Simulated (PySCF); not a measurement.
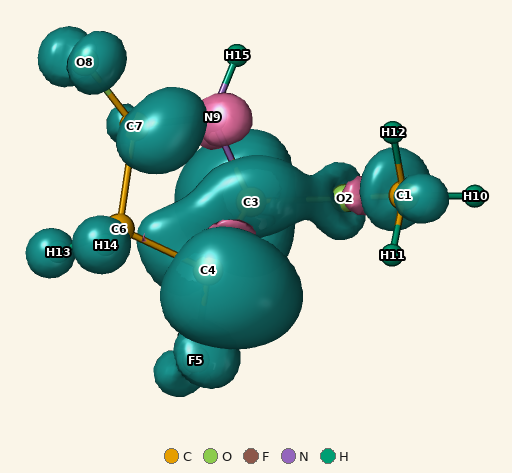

Figure. C₅H₆FNO₂ (SMILES COC1=C(F)C[C]([O-])N1) (charge −1, doublet). Isosurfaces of the spin density (α minus β) at +0.015 (teal) and −0.015 e/Å³ (pink), seen across its widest extent.

Geometry: GFN2-xTB.

All numbers below come from PySCF 2.14.0, density-fitted response routines, UKS B3LYP, pcH-1 on C F H N O, non-relativistic, mean-field spin-orbit, GIAO.

```xyz
15

C     2.3217    0.4509    0.0645
O     1.5095    0.3778   -1.0935
C     0.1811    0.0144   -0.8549
C    -0.2354   -1.1843   -0.1690
F    -0.1317   -2.4098   -0.8932
C    -1.6275   -0.9266    0.3636
C    -1.7170    0.5914    0.3536
O    -2.6241    1.3042    0.8103
N    -0.6336    1.0395   -0.3086
H     3.3348    0.6940   -0.2638
H     2.3211   -0.5097    0.5911
H     1.9645    1.2269    0.7546
H    -2.4194   -1.3549   -0.2755
H    -1.7906   -1.3241    1.3756
H    -0.4578    2.0183   -0.4769
```

> Where is the unpaired spin?

The unpaired spin (1 electron) lies mostly on C3 (about 0.4) and C4 (about 0.3), in electrons by Hirshfeld's partition.

The PySCF run behind this (15 atoms in its input) took 67 s of wall time on one thread of Arm Neoverse V2, with a peak memory of 0.98 GiB. The host was shared with other jobs, which can slow a run.
